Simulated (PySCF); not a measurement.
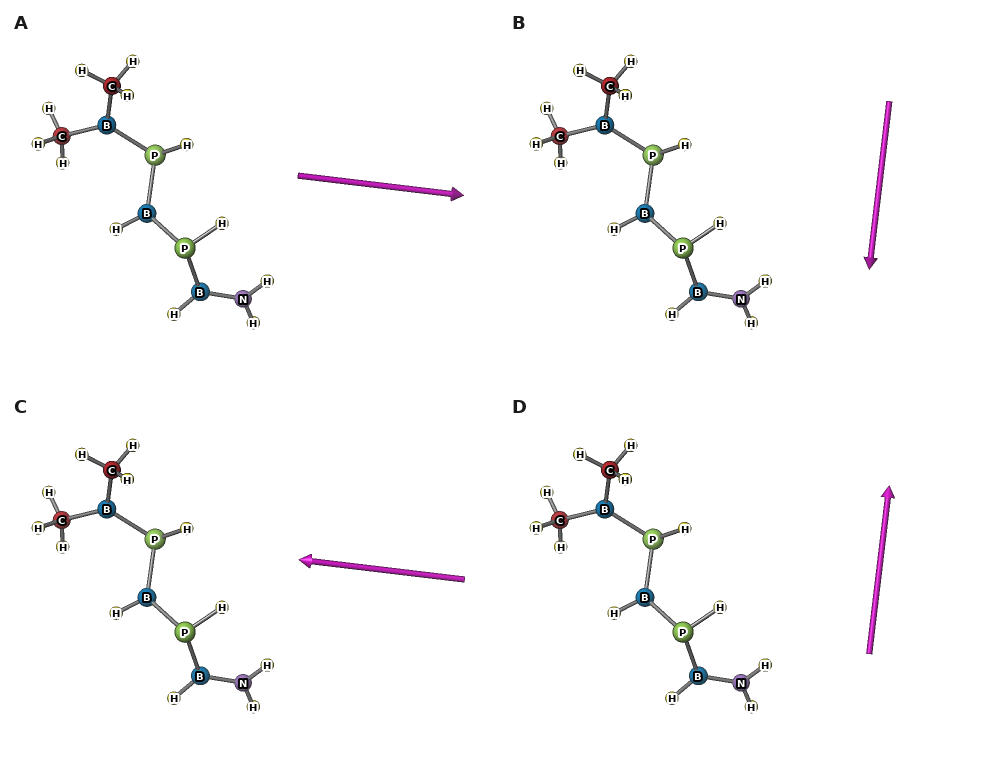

The same molecule four times, each with an arrow. The computed structure is the end point of a GFN2-xTB optimisation. No frequency run is at hand to confirm it as a minimum. Properties computed with PBE0/pcSseg-1, gas phase (PySCF 2.14.0).

> Which arrow points along the dipole moment, from the negative to the positive end?

A. The dipole moment is 2.13 D.

The geometry is semi-empirical. Around B, P such bond lengths and angles can be off by a tenth of an ångström or more and by several degrees, and values that hang on the shape move with them.

Timing: the PBE0/pcSseg-1 NMR shielding run behind this (20 atoms in its input) needed 28 s (wall time) on one thread of Intel Xeon 6975P-C, with a peak memory of 0.93 GiB. The host was shared with other jobs, which can slow a run.
